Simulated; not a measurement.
# La on Al(100): change of the work function

Wanted: Δφ(θ) for La/Al(100), starting from the hollow site.

Calculated with an electronic-structure code; plane-wave DFT, PBE, built-in PAW, in the first sound run; inputs show where later runs differ.

**1. The starting structure**

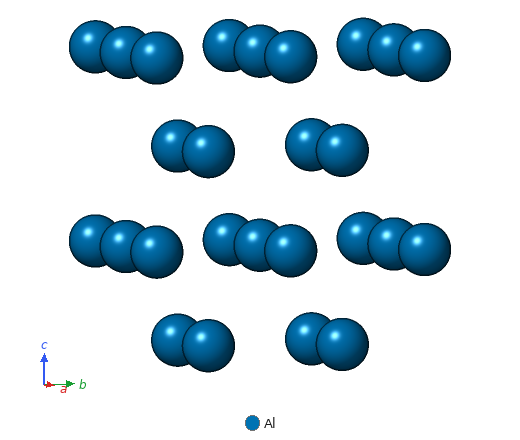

Start, viewed from the side, with the c axis up; aluminium blue. 2×2×1 cells are drawn. Some periodic images of atoms are drawn too.

The cell holds 4 atoms: 4 Al. Cell: a = 2.864 Å, b = 2.864 Å, c = 24.075 Å, α = 90.0°, β = 90.0°, γ = 90.0°. Vacuum lies along c.

**2. The clean slab**

The bare slab comes first, as the zero from which every change is counted. The two lowest layers are held at bulk places and the upper ones relax. The dipole correction removes the false field that a one-sided slab makes across the periodic vacuum, so each face gets a flat vacuum level of its own.

Input file input.yaml:

```yaml
crystal:
  lattice:
    - [2.8637824638, 0.0, 0.0]
    - [0.0, 2.8637824638, 0.0]
    - [0.0, 0.0, 24.075]
  atoms:
    - { symbol: Al, position: [0.5, 0.5, 0.3738317757] }
    - { symbol: Al, position: [0.0, 0.0, 0.4579439252] }
    - { symbol: Al, position: [0.5, 0.5, 0.5420560748] }
    - { symbol: Al, position: [0.0, 0.0, 0.6261682243] }
kpoints:
  mp_grid: { grid: [10, 10, 1] }
hamiltonian:
  xc: pbe
scf:
  occupations: { method: fermi_dirac, width: 0.1 }
  convergence: { dr2_threshold: 1.0e-08 }
efield:
  axis: 3
  dipole_correction: true
  ramp_position: 0.97
  ramp_width: 0.06
relax:
  f_tol: 0.02
  max_steps: 60
  constraints: [{ sites: [0, 1] }]
output:
  write_potential: true
  write_density: true
  volumetric_format: npy
```

Launch:

```
$ dft run input.yaml --threads 4 --pin off --max-ram 6144MiB --backend cpu --events-out ev --progress --plain --runs-dir out
```

Numbers of over 12 decimals in the logs are rounded to 6 here.

The program printed:

```text
Engine: dft, aarch64-unknown-linux-gnu
Pseudopotentials: kind: paw
Pseudopotential: Al, paw, valence charge 3, recommended cutoff 420 eV (normal), Al.paw
Functional definition: PBE
  parameter kappa = 0.804
  parameter beta = 0.066725
  exchange = pbe_x(kappa = kappa, mu = beta*pi^2/3)
  correlation = pbe_c(beta = beta)
Crystal: 4 atoms, lattice volume = 197.445 Å³
Basis set: ecut = 420 eV, 3877 PW (Γ), exchange–correlation on 40×40×324 points (8 copies of the dense FFT grid, shifted against one another)
Bands: 10, of which v1, the nominal top of the filled ones, is band 6 counted from 1 (5 counted from 0)
Symmetry: 8 space group operations
k-points: 21 of 100
Non-local potential: Al, projectors of the file, l = 0: 2, l = 1: 2, l = 2: 1
PAW form: soft (Blöchl's): semilocal exchange-correlation on the pseudo side does not see the compensation charge
PAW one-centre angular grid: Al, 110 points (default); XC on 64 Gauss nodes
Initial density: superposition of atomic densities (neutral atoms: chi_scale 0, normalization atom), corrected by the library's trained network
Initial wavefunctions: pseudopotential atomic-orbital guess
Functional: x = pbe(κ = 0.804, μ = 0.219515), c = pbe(β = 0.066725)
SCF iter   1: F=—  HF=-2149.024311 eV  |F-HF|=—  |Δ(HF+E_count)|=         —  Δρ=1.17e-3  dr2=6.88e-3  ethr=1.77e-3  p=0.000 e·Å  D=4.85e-14 V/Å  ΔV_dip=-0.00 eV  dr2_dipole=2.43e-11  V_vac-E_F(+/−)=4.18/4.18 eV  ⟨swp⟩=8.0  Hψ=1869  notcnv=0
efield: sawtooth ramp at fractional position 0.9700 (set: `efield.ramp_position`, or a place that a band, a saddle search or an elastic batch's reference lends), width 0.0600; the density the first Hamiltonian is built on has a dipole p = 0.000 e·Å; the dipole correction subtracts the counter field D = 4.85e-14 V/Å, which shifts the + side's vacuum level by -0.00 eV against the − side's; the planar-averaged density in the ramp window peaks in size at 7.4e-6 e/Å³
preconditioner: auto → LDOS  [metal: Δε(μ)=0.082 eV  Ē_g=6.208 eV  σ=0.100 eV  W_gap=0.20  n_scr=12 (ndim 8)  ℏωp=9.2 eV  f_vac=0.539  D(μ)=2.20/eV (n_scr^D=10)  β→1.0]
SCF iter   2: F=—  HF=-2149.023751 eV  |F-HF|=—  |Δ(HF+E_count)|=   5.60e-4  Δρ=3.01e-4  dr2=2.23e-4  ethr=5.73e-5  p=0.000 e·Å  D=1.54e-5 V/Å  ΔV_dip=-0.00 eV  dr2_dipole=4.74e-10  V_vac-E_F(+/−)=4.35/4.35 eV  ⟨swp⟩=2.4  Hψ=510  notcnv=0
SCF iter   3: F=—  HF=-2149.023943 eV  |F-HF|=—  |Δ(HF+E_count)|=   1.92e-4  Δρ=9.38e-5  dr2=6.22e-5  ethr=1.86e-6  p=0.000 e·Å  D=9.18e-7 V/Å  ΔV_dip=-0.00 eV  dr2_dipole=4.36e-13  V_vac-E_F(+/−)=4.35/4.35 eV  ⟨swp⟩=2.4  Hψ=387  notcnv=0
SCF iter   4: F=—  HF=-2149.024117 eV  |F-HF|=—  |Δ(HF+E_count)|=   1.74e-4  Δρ=2.94e-5  dr2=1.97e-6  ethr=5.18e-7  p=0.000 e·Å  D=1.50e-6 V/Å  ΔV_dip=-0.00 eV  dr2_dipole=3.61e-11  V_vac-E_F(+/−)=4.35/4.35 eV  ⟨swp⟩=2.6  Hψ=340  notcnv=0
SCF iter   5: F=—  HF=-2149.024120 eV  |F-HF|=—  |Δ(HF+E_count)|=   3.15e-6  Δρ=4.03e-6  dr2=7.98e-8  ethr=1.64e-8  p=0.000 e·Å  D=4.32e-7 V/Å  ΔV_dip=-0.00 eV  dr2_dipole=1.45e-12  V_vac-E_F(+/−)=4.35/4.35 eV  ⟨swp⟩=2.5  Hψ=386  notcnv=0
SCF iter   6: F=-2149.024120 eV  HF=-2149.024120 eV  |F-HF|=6.94e-9  |Δ(HF+E_count)|=   8.29e-8  Δρ=5.83e-7  dr2=2.88e-9  ethr=8.33e-11  p=-0.000 e·Å  D=-3.86e-8 V/Å  ΔV_dip=0.00 eV  dr2_dipole=1.35e-13  V_vac-E_F(+/−)=4.34/4.34 eV  ⟨swp⟩=10.0  Hψ=1476  notcnv=0
SCF 1 converged in 6 iterations: F = -2149.024120 eV  dr2 = 2.88e-9
  greatest PAW one-centre occupation: 0.476 electrons in one spin orbital (limit 2), on the Al atom at site 3 (counted from 0), in its partial waves of l = 0
relax step   1: F+E_penalty+E_count = -2149.02412048 eV  Δ(F+E_penalty+E_count) = +0.000e0 eV  max|allowed force component| = 1.720e-1 eV/Å  Δτ_max = 0.0000 Å  (6 SCF iters, accepted)
Initial density: handed on by an earlier stage of this run
Initial wavefunctions: those handed on with the density
iter 1 solved again at ethr=9.27e-4 eV; its pass at ethr=3.10e-3 eV (dr2=1.11e-1 eV) is discarded
SCF iter   1: F=—  HF=-2149.049538 eV  |F-HF|=—  |Δ(HF+E_count)|=         —  Δρ=2.50e-3  dr2=1.04e-1  ethr=9.27e-4  p=-0.000 e·Å  D=-4.67e-8 V/Å  ΔV_dip=0.00 eV  dr2_dipole=1.41e-2  V_vac-E_F(+/−)=4.34/4.34 eV  ⟨swp⟩=1.3  Hψ=1606  notcnv=0
efield: sawtooth ramp at fractional position 0.9700 (set: `efield.ramp_position`, or a place that a band, a saddle search or an elastic batch's reference lends), width 0.0600; the density the first Hamiltonian is built on has a dipole p = -0.000 e·Å; the dipole correction subtracts the counter field D = -4.67e-8 V/Å, which shifts the + side's vacuum level by +0.00 eV against the − side's; the planar-averaged density in the ramp window peaks in size at 1.1e-7 e/Å³
preconditioner: auto → LDOS  [metal: Δε(μ)=0.106 eV  Ē_g=6.100 eV  σ=0.100 eV  W_gap=0.25  n_scr=12 (ndim 8)  ℏωp=9.2 eV  f_vac=0.527  D(μ)=2.23/eV (n_scr^D=10)  β→1.0]
SCF iter   2: F=—  HF=-2149.038888 eV  |F-HF|=—  |Δ(HF+E_count)|=   1.07e-2  Δρ=7.61e-4  dr2=1.54e-2  ethr=8.68e-4  p=0.001 e·Å  D=5.53e-4 V/Å  ΔV_dip=-0.01 eV  dr2_dipole=4.23e-3  V_vac-E_F(+/−)=4.33/4.34 eV  ⟨swp⟩=1.9  Hψ=258  notcnv=0
SCF iter   3: F=—  HF=-2149.038249 eV  |F-HF|=—  |Δ(HF+E_count)|=   6.39e-4  Δρ=2.45e-4  dr2=3.33e-4  ethr=1.28e-4  p=0.001 e·Å  D=9.29e-4 V/Å  ΔV_dip=-0.02 eV  dr2_dipole=3.91e-5  V_vac-E_F(+/−)=4.31/4.33 eV  ⟨swp⟩=1.9  Hψ=298  notcnv=0
SCF iter   4: F=—  HF=-2149.038312 eV  |F-HF|=—  |Δ(HF+E_count)|=   6.30e-5  Δρ=5.07e-5  dr2=4.31e-5  ethr=2.78e-6  p=0.001 e·Å  D=7.18e-4 V/Å  ΔV_dip=-0.02 eV  dr2_dipole=1.95e-6  V_vac-E_F(+/−)=4.31/4.32 eV  ⟨swp⟩=2.3  Hψ=358  notcnv=0
SCF iter   5: F=—  HF=-2149.038506 eV  |F-HF|=—  |Δ(HF+E_count)|=   1.95e-4  Δρ=1.29e-5  dr2=3.67e-6  ethr=3.59e-7  p=0.001 e·Å  D=8.74e-4 V/Å  ΔV_dip=-0.02 eV  dr2_dipole=7.27e-7  V_vac-E_F(+/−)=4.30/4.33 eV  ⟨swp⟩=2.0  Hψ=299  notcnv=0
SCF iter   6: F=—  HF=-2149.038507 eV  |F-HF|=—  |Δ(HF+E_count)|=   2.85e-7  Δρ=2.55e-6  dr2=1.16e-7  ethr=3.06e-8  p=0.001 e·Å  D=9.04e-4 V/Å  ΔV_dip=-0.02 eV  dr2_dipole=2.42e-8  V_vac-E_F(+/−)=4.30/4.32 eV  ⟨swp⟩=1.7  Hψ=266  notcnv=0
SCF iter   7: F=-2149.038507 eV  HF=-2149.038507 eV  |F-HF|=3.65e-9  |Δ(HF+E_count)|=   5.32e-8  Δρ=6.84e-7  dr2=2.94e-9  ethr=8.33e-11  p=0.001 e·Å  D=9.18e-4 V/Å  ΔV_dip=-0.02 eV  dr2_dipole=3.74e-11  V_vac-E_F(+/−)=4.30/4.32 eV  ⟨swp⟩=9.9  Hψ=1462  notcnv=0
SCF 2 converged in 7 iterations: F = -2149.038507 eV  dr2 = 2.94e-9
  greatest PAW one-centre occupation: 0.478 electrons in one spin orbital (limit 2), on the Al atom at site 3 (counted from 0), in its partial waves of l = 0
relax step   2: F+E_penalty+E_count = -2149.03850683 eV  Δ(F+E_penalty+E_count) = -1.439e-2 eV  max|allowed force component| = 6.225e-2 eV/Å  Δτ_max = 0.1950 Å  (7 SCF iters, accepted)
SCF iter   1: F=—  HF=-2149.042203 eV  |F-HF|=—  |Δ(HF+E_count)|=         —  Δρ=7.85e-4  dr2=9.68e-3  ethr=9.80e-4  p=0.001 e·Å  D=9.18e-4 V/Å  ΔV_dip=-0.02 eV  dr2_dipole=1.86e-3  V_vac-E_F(+/−)=4.30/4.32 eV  ⟨swp⟩=3.7  Hψ=921  notcnv=0
efield: sawtooth ramp at fractional position 0.9700 (set: `efield.ramp_position`, or a place that a band, a saddle search or an elastic batch's reference lends), width 0.0600; the density the first Hamiltonian is built on has a dipole p = 0.001 e·Å; the dipole correction subtracts the counter field D = 9.18e-4 V/Å, which shifts the + side's vacuum level by -0.02 eV against the − side's; the planar-averaged density in the ramp window peaks in size at 7.4e-8 e/Å³
preconditioner: auto → LDOS  [metal: Δε(μ)=0.147 eV  Ē_g=6.146 eV  σ=0.100 eV  W_gap=0.33  n_scr=12 (ndim 8)  ℏωp=9.2 eV  f_vac=0.533  D(μ)=2.19/eV (n_scr^D=10)  β→1.0]
SCF iter   2: F=—  HF=-2149.040947 eV  |F-HF|=—  |Δ(HF+E_count)|=   1.26e-3  Δρ=2.24e-4  dr2=8.62e-4  ethr=8.07e-5  p=0.001 e·Å  D=8.33e-4 V/Å  ΔV_dip=-0.02 eV  dr2_dipole=1.53e-4  V_vac-E_F(+/−)=4.31/4.33 eV  ⟨swp⟩=2.3  Hψ=465  notcnv=0
SCF iter   3: F=—  HF=-2149.040913 eV  |F-HF|=—  |Δ(HF+E_count)|=   3.35e-5  Δρ=6.24e-5  dr2=2.47e-5  ethr=7.18e-6  p=0.001 e·Å  D=5.61e-4 V/Å  ΔV_dip=-0.01 eV  dr2_dipole=1.77e-6  V_vac-E_F(+/−)=4.31/4.33 eV  ⟨swp⟩=1.9  Hψ=295  notcnv=0
SCF iter   4: F=—  HF=-2149.041096 eV  |F-HF|=—  |Δ(HF+E_count)|=   1.83e-4  Δρ=1.32e-5  dr2=1.63e-6  ethr=2.06e-7  p=0.001 e·Å  D=6.55e-4 V/Å  ΔV_dip=-0.02 eV  dr2_dipole=1.35e-8  V_vac-E_F(+/−)=4.31/4.33 eV  ⟨swp⟩=2.4  Hψ=356  notcnv=0
SCF iter   5: F=—  HF=-2149.041096 eV  |F-HF|=—  |Δ(HF+E_count)|=   1.21e-7  Δρ=3.47e-6  dr2=9.30e-8  ethr=1.36e-8  p=0.001 e·Å  D=6.42e-4 V/Å  ΔV_dip=-0.02 eV  dr2_dipole=6.06e-9  V_vac-E_F(+/−)=4.32/4.33 eV  ⟨swp⟩=2.4  Hψ=331  notcnv=0
SCF iter   6: F=-2149.041096 eV  HF=-2149.041096 eV  |F-HF|=7.26e-9  |Δ(HF+E_count)|=   5.72e-8  Δρ=7.77e-7  dr2=3.09e-9  ethr=8.33e-11  p=0.001 e·Å  D=6.39e-4 V/Å  ΔV_dip=-0.02 eV  dr2_dipole=4.66e-11  V_vac-E_F(+/−)=4.32/4.33 eV  ⟨swp⟩=9.5  Hψ=1429  notcnv=0
SCF 3 converged in 6 iterations: F = -2149.041096 eV  dr2 = 3.09e-9
relax step   3: F+E_penalty+E_count = -2149.04109648 eV  Δ(F+E_penalty+E_count) = -2.590e-3 eV  max|allowed force component| = 1.518e-2 eV/Å  Δτ_max = 0.0640 Å  (6 SCF iters, accepted)
NSCF: frozen V_eff on 21 k-points
the search or the solves at the SCF's close seem to have found levels that the self-consistency loop had missed (the run counts 1). By its estimate they hold under 1e-12 electrons; where the run keeps them, the occupations were computed again with them
WARN: The output density's exchange-correlation potential varies sharply where the density is thin. Do not read a vacuum level from v_tot or v_xc, or from such a field of the output density. On a cell that repeats whose density bears no net charge and no dipole along the vacuum's axis use v_es (v_loc + v_h of the components); under efield.dipole_correction with no amplitude use v_es + v_field, which holds any externa [...]
SCF converged after 6 iterations
Free energy (F): -2149.041096 eV
Harris-Foulkes:  -2149.041096 eV  (|F-HF|=7.26e-9)
Internal energy: -2148.971543 eV  (E = F + TS)
E sigma→0 (E₀):  -2149.006320 eV
Entropy (-TS):   -0.069553 eV (-17.388 meV/atom)
Fermi energy:    -0.159494 eV
Dipole field:    D = 0.000648 V/Å  (p = 0.000708 e·Å, saw-weighted, corrected)
Work function:   Φ+ = 4.3154 eV   Φ− = 4.3310 eV
Levels:          The Fermi level and band energies are counted from a zero that moves with the ramp; work functions are not
--- Per-component energies (eV) ---
  E_band       = -49.959343
  E_kinetic    = 84.921118
  E_local      = -2702.669755  (includes V_loc(G=0)·N_el)
  E_nonlocal   = 41.869471
  E_hartree    = 1325.791509
  E_xc         = -155.529253
  E_vxc        = -111.249436  (∫ρ·V_xc dr)
  E_paw        = -1869.047449  (= ΣΔE_a)
  E_vpaw       = -14.412949  (= ΣTr[D̂ρ^β])
  E_aug_tail   = -0.000008  (compensation charges beyond the density's cutoff)
  E_efield     = 0.000000  (sawtooth field / dipole correction)
  E_vefield    = -0.000410  (∫n·V_field dr)
  E_ewald      = 1125.692823
  E_smearing   = -0.069553  (= −TS)
  E_closure    = -0.000000  (closes the sum)
  Σ components = -2149.041096   (vs F -2149.041096, Δ=0.00e0)
--- Forces (eV/Å), atoms counted from 1 ---
  atom   1  Al    -0.00000000     0.00000000    -0.15943976
  atom   2  Al     0.00000000     0.00000000     0.13715351
  atom   3  Al    -0.00000000     0.00000000     0.01517768
  atom   4  Al    -0.00000000     0.00000000     0.00710670
  max |Σ_I F_I| component: 1.87e-6 eV/Å
--- Band table (eV; the first three rows and the last of 21) ---
  k-point 0: bands = ["-10.6376", "-9.3450", "-7.2131", "-4.4968", "-2.1719", "1.1678", "3.2419", "4.1184", "4.3728", "5.6490"]
  k-point 1: bands = ["-10.4577", "-9.1665", "-7.0365", "-4.3210", "-2.0045", "1.3310", "3.1663", "3.4145", "4.2998", "4.3254"]
  k-point 2: bands = ["-9.9196", "-8.6325", "-6.5080", "-3.7958", "-1.5046", "0.4087", "1.6347", "1.8723", "3.6938", "3.9629"]
  k-point 20: bands = ["-2.4891", "-2.4891", "-1.3042", "-1.3042", "-1.1920", "-1.1471", "0.1437", "0.1840", "0.7076", "0.7076"]
--- Relaxed structure (3 steps of the walk, 3 accepted, 0 SCFs on fresh bases) ---
  F+E_penalty+E_count = -2149.04109648 eV   max|allowed force component| = 1.518e-2 eV/Å
  atoms:
    - { symbol: Al, position: [0.5, 0.5, 0.373832] }
    - { symbol: Al, position: [0.0, 0.0, 0.457944] }
    - { symbol: Al, position: [0.5, 0.5, 0.545374] }
    - { symbol: Al, position: [0, 0.0, 0.631610] }
```

Run time: 10 s. Hardware: 4 threads of Arm Neoverse N1, shared host; peak memory 0.37 GiB.

The steps of the relaxation:

```csv
step,energy less that of the first step (eV),largest force component (eV/Å)
1,0.0000,0.1720
2,-0.0144,0.0623
3,-0.0170,0.0152
```

Forces are held to the 8 operations that the run works with; a distortion that breaks them can't arise in this run.

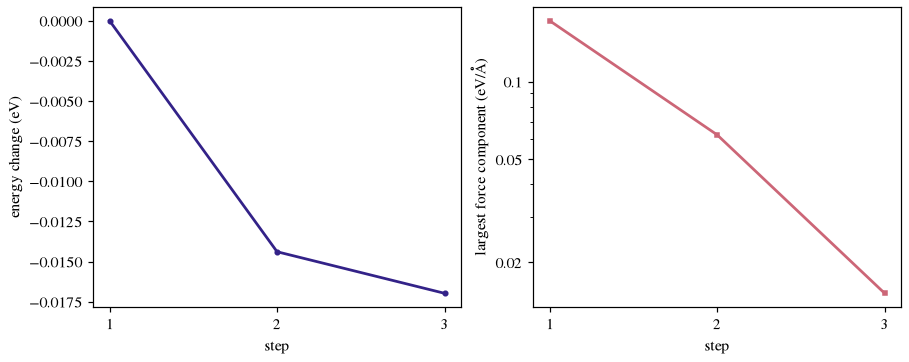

Energy and largest force along the relaxation.

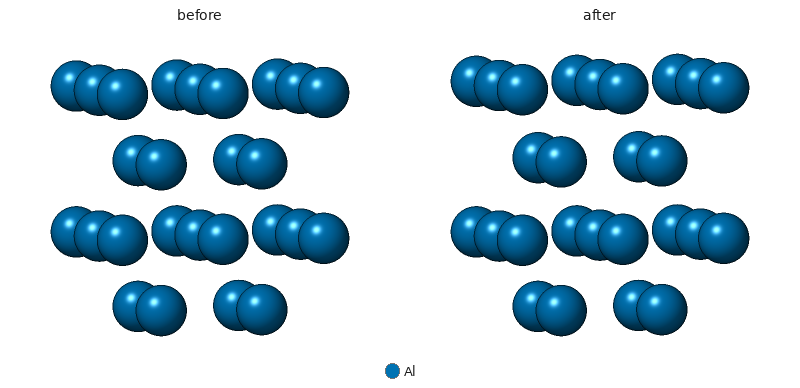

The structure before and after the relaxation, drawn at the same scale.

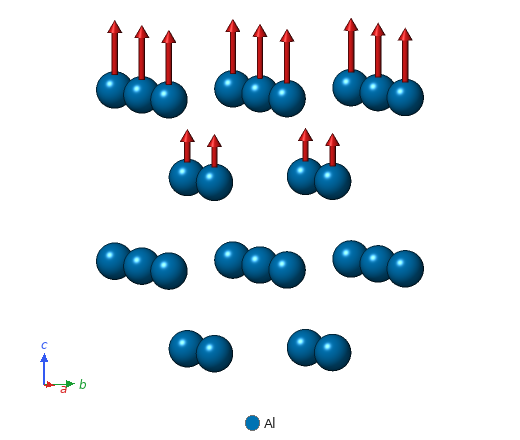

Displacements in the relaxation, exaggerated; the longest in the cell stands for 0.13 Å. 2×2×1 cells are drawn. Some periodic images of atoms are drawn too.

The atoms that moved most (Å):

```csv
atom,dx,dy,dz,length
Al4,0.000,0.000,0.131,0.131
Al3,0.000,0.000,0.080,0.080
```

The relaxed structure:

```cif
data_structure
_symmetry_space_group_name_H-M 'P 1'
_symmetry_Int_Tables_number 1
_cell_length_a 2.8638
_cell_length_b 2.8638
_cell_length_c 24.0750
_cell_angle_alpha 90.000
_cell_angle_beta 90.000
_cell_angle_gamma 90.000
_cell_volume 197.45
loop_
_atom_site_label
_atom_site_type_symbol
_atom_site_fract_x
_atom_site_fract_y
_atom_site_fract_z
_atom_site_occupancy
Al1 Al 0.50000 0.50000 0.37383 1
Al2 Al 0.00000 0.00000 0.45794 1
Al3 Al 0.50000 0.50000 0.54537 1
Al4 Al 0.00000 0.00000 0.63161 1
```

This step gave:

```
energy at zero smearing   : -2149.0063 eV
work function, upper face : 4.315 eV
dipole along the normal   : 7.08e-4 e·Å
```

Running mean over 2.025 Å of the planar mean; the ramp of the sawtooth is left out. Table of electron's electrostatic potential energy less the Fermi level by z:

```csv
z (Å),electron's electrostatic potential energy less the Fermi level (eV)
3,4.33
4,4.33
5,4.33
6,4.27
7,3.54
8,-0.456
9,-4.11
10,-4.56
11,-4.57
12,-4.31
13,-4.47
14,-4.35
15,-4.21
16,-1.43
17,3.03
18,4.21
19,4.31
20,4.31
21,4.32
```

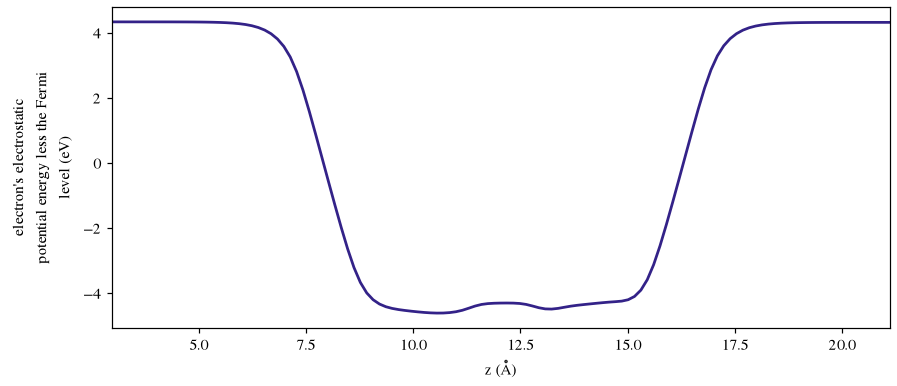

Electron's electrostatic potential energy less the Fermi level, plotted against z.

The relaxation took 3 steps and lowered the energy by 0.017 eV; the largest force on the free atoms ends at 0.015 eV/Å.

The work function of the upper face is 4.32 eV.

(Continued in part 2 of 5.)

[Logs are printed without paths, hosts, clocks, repeated set-up lines and the standing remarks that a program may print on its own settings, such as how far it seeks lower states.]

[Hosts, paths, dates, database ids (printed as entryN), source tags and the programs' standing remarks are cut or masked in the printed files.]

[Maps of the electrostatic potential energy from the program leave out the sawtooth potential of an applied field or a dipole correction, so their vacuum need not be flat; planar profiles and work functions include it.]
